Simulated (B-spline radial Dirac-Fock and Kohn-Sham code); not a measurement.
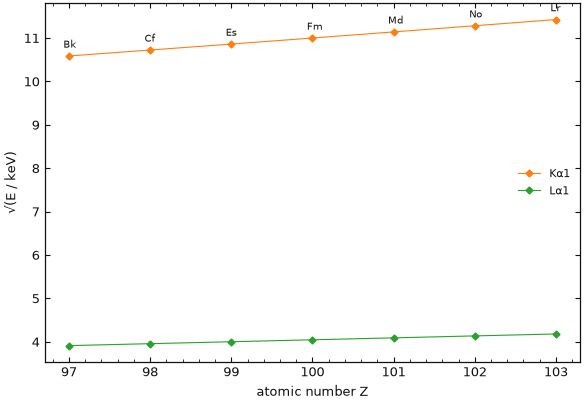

**Figure.** A Moseley plot: square roots of X-ray line energies of free neutral atoms against atomic number. Species: Bk, Cf, Es, Fm, Md, No and Lr. Method: Dirac–Fock ΔSCF (average of configuration, Fermi nucleus, Breit and QED terms, no correlation) (computed with a B-spline radial code).

Kα1 runs from 112.1 keV (Bk) to 130.6 keV (Lr), and its square root rises by 0.140 √keV a unit of Z on average; Lα1 runs from 15.30 keV (Bk) to 17.48 keV (Lr), and its square root rises by 0.0448 √keV a unit of Z on average. The non-relativistic hydrogen-like slope for Kα1 is 0.101 √keV.
